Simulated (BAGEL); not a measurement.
# C4H11N (diethylamine): HF/3-21G (density fitting with cc-pvqz-jkfit)

What is the vertical singlet–triplet gap of C4H11N (diethylamine) at HF/3-21G (density fitting with cc-pvqz-jkfit)? 

The calculation is run with BAGEL 1.2.2.

2 further runs of the same task are left out: 2 set aside as unsound or not needed.

### 1 The system as given

C4H11N has 16 atoms, charge 0, and is taken as a singlet. As SMILES, `CCNCC`. The shape is that of a PBE0-D4/def2-TZVP optimisation. This is one conformer, not always the lowest.

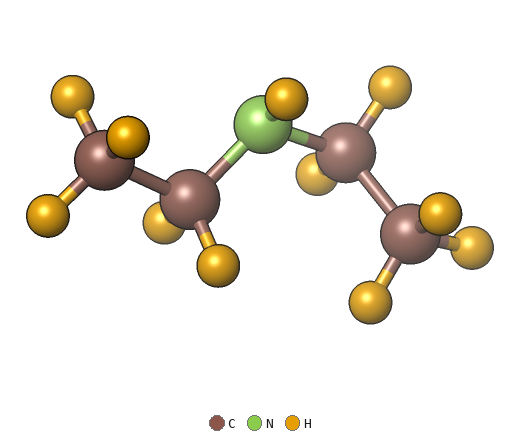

The structure, seen from a chosen angle (carbon brown, nitrogen green, hydrogen amber).

### 2 A single-point energy at HF/3-21G (density fitting with cc-pvqz-jkfit)

Input file hf.json:

```json
{ "bagel": [

{
  "title": "molecule",
  "basis": "3-21g",
  "df_basis": "cc-pvqz-jkfit",
  "angstrom": true,
  "geometry": [
    { "atom": "C", "xyz": [      -1.712740,      -0.492820,      -1.206840 ] },
    { "atom": "C", "xyz": [      -0.604440,      -1.273510,      -0.509700 ] },
    { "atom": "N", "xyz": [       0.101250,      -0.585120,       0.552340 ] },
    { "atom": "C", "xyz": [       0.853390,       0.582430,       0.142670 ] },
    { "atom": "C", "xyz": [       1.608300,       1.172020,       1.315590 ] },
    { "atom": "H", "xyz": [      -2.204300,      -1.110860,      -1.962930 ] },
    { "atom": "H", "xyz": [      -1.330400,       0.399090,      -1.708010 ] },
    { "atom": "H", "xyz": [      -2.475540,      -0.174780,      -0.489710 ] },
    { "atom": "H", "xyz": [       0.140650,      -1.589020,      -1.248970 ] },
    { "atom": "H", "xyz": [      -1.021550,      -2.193680,      -0.088140 ] },
    { "atom": "H", "xyz": [      -0.543140,      -0.336010,       1.294140 ] },
    { "atom": "H", "xyz": [       1.562990,       0.261850,      -0.629140 ] },
    { "atom": "H", "xyz": [       0.231330,       1.368130,      -0.318190 ] },
    { "atom": "H", "xyz": [       2.272190,       0.426980,       1.758390 ] },
    { "atom": "H", "xyz": [       2.203880,       2.033190,       1.004770 ] },
    { "atom": "H", "xyz": [       0.918100,       1.512110,       2.093740 ] }
  ]
},

{
  "title": "hf",
  "charge": 0
},

{
  "title": "print",
  "file": "orbitals.molden",
  "orbitals": true
}

]}
```

Launch:

```
$ BAGEL_NUM_THREADS=1 BAGEL hf.json > hf.out
```

The program printed:

```text
* using 1 threads per process

  ===============================================================
  ===============================================================

  *** Geometry ***

  { "atom" : "C", "xyz" : [     -3.236610,     -0.931295,     -2.280597 ] },
  { "atom" : "C", "xyz" : [     -1.142226,     -2.406585,     -0.963193 ] },
  { "atom" : "N", "xyz" : [      0.191335,     -1.105717,      1.043771 ] },
  { "atom" : "C", "xyz" : [      1.612673,      1.100633,      0.269607 ] },
  { "atom" : "C", "xyz" : [      3.039247,      2.214797,      2.486105 ] },
  { "atom" : "H", "xyz" : [     -4.165523,     -2.099221,     -3.709400 ] },
  { "atom" : "H", "xyz" : [     -2.514092,      0.754171,     -3.227671 ] },
  { "atom" : "H", "xyz" : [     -4.678093,     -0.330286,     -0.925418 ] },
  { "atom" : "H", "xyz" : [      0.265790,     -3.002813,     -2.360211 ] },
  { "atom" : "H", "xyz" : [     -1.930450,     -4.145454,     -0.166560 ] },
  { "atom" : "H", "xyz" : [     -1.026386,     -0.634967,      2.445570 ] },
  { "atom" : "H", "xyz" : [      2.953623,      0.494825,     -1.188902 ] },
  { "atom" : "H", "xyz" : [      0.437150,      2.585391,     -0.601292 ] },
  { "atom" : "H", "xyz" : [      4.293817,      0.806875,      3.322876 ] },
  { "atom" : "H", "xyz" : [      4.164730,      3.842172,      1.898740 ] },
  { "atom" : "H", "xyz" : [      1.734958,      2.857474,      3.956595 ] },

  Number of auxiliary basis functions:     1091

  Since a DF basis is specified, we compute 2- and 3-index integrals:
    o Being stored without compression. Storage requirement is 0.039 GB

  Number of basis functions:       67
  Number of electrons      :       42

    * METHOD: MOLECULE                             1.57

  *** RHF ***

  === Nuclear Repulsion ===
   191.2330948463

      * DIIS with orbital gradients will be used.

  === RHF iteration (3-21g) ===
      0       -211.02563492          0.01733554           0.17
      1       -211.12144179          0.00564338           0.17
      2       -211.13349868          0.00179106           0.17
      3       -211.13463550          0.00027329           0.17
      4       -211.13467349          0.00007687           0.17
      5       -211.13467971          0.00001479           0.17
      6       -211.13468006          0.00000378           0.17
      7       -211.13468008          0.00000087           0.17
      8       -211.13468008          0.00000027           0.17
      9       -211.13468008          0.00000010           0.17
     10       -211.13468008          0.00000004           0.17
     11       -211.13468008          0.00000001           0.17
     12       -211.13468008          0.00000000           0.17
    * SCF iteration converged.

    * Permanent dipole moment:
           (    0.317815,    -0.288973,     0.160441) a.u.

    * METHOD: HF                                   2.57

    * METHOD: PRINT                                0.01

  ===============================================================
```

Wall time 4.5 s (1 thread of Arm Neoverse V1, shared host); peak memory 0.18 GiB.

### 3 The triplet

Input file hf.json:

```json
{ "bagel": [

{
  "title": "molecule",
  "basis": "3-21g",
  "df_basis": "cc-pvqz-jkfit",
  "angstrom": true,
  "geometry": [
    { "atom": "C", "xyz": [   -1.712740,   -0.492820,   -1.206840 ] },
    { "atom": "C", "xyz": [   -0.604440,   -1.273510,   -0.509700 ] },
    { "atom": "N", "xyz": [    0.101250,   -0.585120,    0.552340 ] },
    { "atom": "C", "xyz": [    0.853390,    0.582430,    0.142670 ] },
    { "atom": "C", "xyz": [    1.608300,    1.172020,    1.315590 ] },
    { "atom": "H", "xyz": [   -2.204300,   -1.110860,   -1.962930 ] },
    { "atom": "H", "xyz": [   -1.330400,    0.399090,   -1.708010 ] },
    { "atom": "H", "xyz": [   -2.475540,   -0.174780,   -0.489710 ] },
    { "atom": "H", "xyz": [    0.140650,   -1.589020,   -1.248970 ] },
    { "atom": "H", "xyz": [   -1.021550,   -2.193680,   -0.088140 ] },
    { "atom": "H", "xyz": [   -0.543140,   -0.336010,    1.294140 ] },
    { "atom": "H", "xyz": [    1.562990,    0.261850,   -0.629140 ] },
    { "atom": "H", "xyz": [    0.231330,    1.368130,   -0.318190 ] },
    { "atom": "H", "xyz": [    2.272190,    0.426980,    1.758390 ] },
    { "atom": "H", "xyz": [    2.203880,    2.033190,    1.004770 ] },
    { "atom": "H", "xyz": [    0.918100,    1.512110,    2.093740 ] }
  ]
},
{ "title": "uhf", "nopen": 2 },
{ "title": "print", "file": "orbitals.molden", "orbitals": true }

]}
```

Launch:

```
$ BAGEL_NUM_THREADS=1 BAGEL hf.json > hf.out
```

The program printed:

```text
* using 1 threads per process

  ===============================================================
  ===============================================================

  *** Geometry ***

  { "atom" : "C", "xyz" : [     -3.236610,     -0.931295,     -2.280597 ] },
  { "atom" : "C", "xyz" : [     -1.142226,     -2.406585,     -0.963193 ] },
  { "atom" : "N", "xyz" : [      0.191335,     -1.105717,      1.043771 ] },
  { "atom" : "C", "xyz" : [      1.612673,      1.100633,      0.269607 ] },
  { "atom" : "C", "xyz" : [      3.039247,      2.214797,      2.486105 ] },
  { "atom" : "H", "xyz" : [     -4.165523,     -2.099221,     -3.709400 ] },
  { "atom" : "H", "xyz" : [     -2.514092,      0.754171,     -3.227671 ] },
  { "atom" : "H", "xyz" : [     -4.678093,     -0.330286,     -0.925418 ] },
  { "atom" : "H", "xyz" : [      0.265790,     -3.002813,     -2.360211 ] },
  { "atom" : "H", "xyz" : [     -1.930450,     -4.145454,     -0.166560 ] },
  { "atom" : "H", "xyz" : [     -1.026386,     -0.634967,      2.445570 ] },
  { "atom" : "H", "xyz" : [      2.953623,      0.494825,     -1.188902 ] },
  { "atom" : "H", "xyz" : [      0.437150,      2.585391,     -0.601292 ] },
  { "atom" : "H", "xyz" : [      4.293817,      0.806875,      3.322876 ] },
  { "atom" : "H", "xyz" : [      4.164730,      3.842172,      1.898740 ] },
  { "atom" : "H", "xyz" : [      1.734958,      2.857474,      3.956595 ] },

  Number of auxiliary basis functions:     1091

  Since a DF basis is specified, we compute 2- and 3-index integrals:
    o Being stored without compression. Storage requirement is 0.039 GB

  Number of basis functions:       67
  Number of electrons      :       42

    * METHOD: MOLECULE                             1.56

  *** Open-shell HF ***

  === Nuclear Repulsion ===
   191.2330948463

      * DIIS with orbital gradients will be used.

  === UHF iteration (3-21g) ===
      0       -210.71377367          0.02853553           0.34
      1       -210.81969434          0.00889089           0.34
      2       -210.84148783          0.00433863           0.34
      3       -210.85001550          0.00249474           0.34
      4       -210.85937875          0.00150828           0.34
      5       -210.86505974          0.00085484           0.34
      6       -210.86761766          0.00052535           0.34
      7       -210.86842103          0.00018391           0.34
      8       -210.86848595          0.00014879           0.34
      9       -210.86852204          0.00008724           0.34
     10       -210.86852903          0.00004475           0.34
     11       -210.86853149          0.00001062           0.34
     12       -210.86853162          0.00000364           0.34
     13       -210.86853164          0.00000169           0.34
     14       -210.86853165          0.00000094           0.34
     15       -210.86853166          0.00000028           0.34
     16       -210.86853166          0.00000012           0.34
     17       -210.86853166          0.00000004           0.34
     18       -210.86853166          0.00000003           0.34
     19       -210.86853166          0.00000002           0.34
     20       -210.86853166          0.00000001           0.34
    * SCF iteration converged.

    * S^2 (UHF) is 2.0121

    * Permanent dipole moment:
           (   -0.599165,     0.025409,     1.330969) a.u.

    * METHOD: UHF                                  7.46

    * METHOD: PRINT                                0.01

  ===============================================================
```

It took 9.3 s on 1 thread of Arm Neoverse V1, shared host; peak memory 0.18 GiB.

### 4 Summary of results

At HF/3-21G (density fitting with cc-pvqz-jkfit):

| quantity | value |
| --- | --- |
| singlet: total energy | -211.13468 Eh |
| singlet: dipole moment | 1.17 D |
| singlet: HOMO energy | -9.42 eV |
| singlet: LUMO energy | 7.05 eV |
| singlet: HOMO–LUMO gap | 16.47 eV |
| triplet: total energy | -210.86853 Eh |
| triplet: dipole moment | 3.71 D |
| triplet: ⟨S²⟩ | 2.012 |
| vertical energy of the triplet above the singlet | 7.242 eV |

At this shape the triplet lies 7.24 eV (699 kJ/mol) above the singlet.
